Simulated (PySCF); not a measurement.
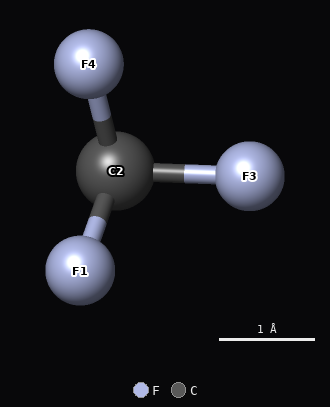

Figure 1. The structure (ball-and-stick view, seen at a tilt; atoms are numbered from 1 in the order of the input).

# Single-point calculation, with input and output: CF3 (charge −1)

CF3, charge −1, computed with PBE0/def2-TZVPPD, RKS, dispersion D4 (PySCF 2.14.0).

The geometry was optimised with PBE0-D4/def2-TZVPD.

## The program's output
```
converged SCF energy = -337.44792218976
E(PBE0) = -337.447922190
```

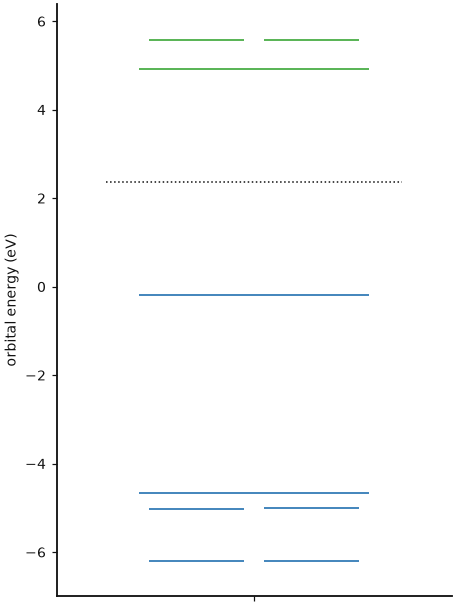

Figure 2. Orbital energies near the frontier; the dotted line parts filled from empty levels, and levels within 0.02 eV of each other stand side by side. Highest filled −0.19 eV, lowest empty 4.92 eV, 5.11 eV apart.

This output came from the following input.

## Input (input.py)
```python
from pyscf import gto, dft

system = gto.M(
    atom=[
    ('F', (-1.214572, 0.052236, 0.350280)),
    ('C', (-0.074813, -0.095764, -0.483212)),
    ('F', (0.660628, -1.048688, 0.270521)),
    ('F', (0.633943, 1.086954, -0.145212)),
],
    max_memory=1860,
    basis='def2-tzvppd',
    charge=-1,
    verbose=3,
)

calc0 = dft.RKS(system, xc='pbe0')
calc0.grids.level = 5
calc0.disp = 'd4'
calc0.conv_tol = 1e-10
calc0.kernel()
if not calc0.converged:
    calc0 = calc0.newton().run(calc0.mo_coeff, calc0.mo_occ)

etot = calc0.e_tot
print('E(%s) = %.9f' % ('PBE0', etot))
```

Launch command:
```bash
OMP_NUM_THREADS=1 python input.py
```

## Summary

- outcome: converged
- total energy: −337.447922 hartree
- dispersion energy: −0.001396 hartree
- basis functions: 157
- HOMO: −0.19 eV
- LUMO: 4.92 eV
- hardware: 1 thread of Intel Xeon (Granite Rapids), 32 GiB of memory available, shared host
- wall time: 15 s
- peak memory: 1.1 GiB

## Remarks

Further notes kept with the run: dipole of an ion depends on the origin.
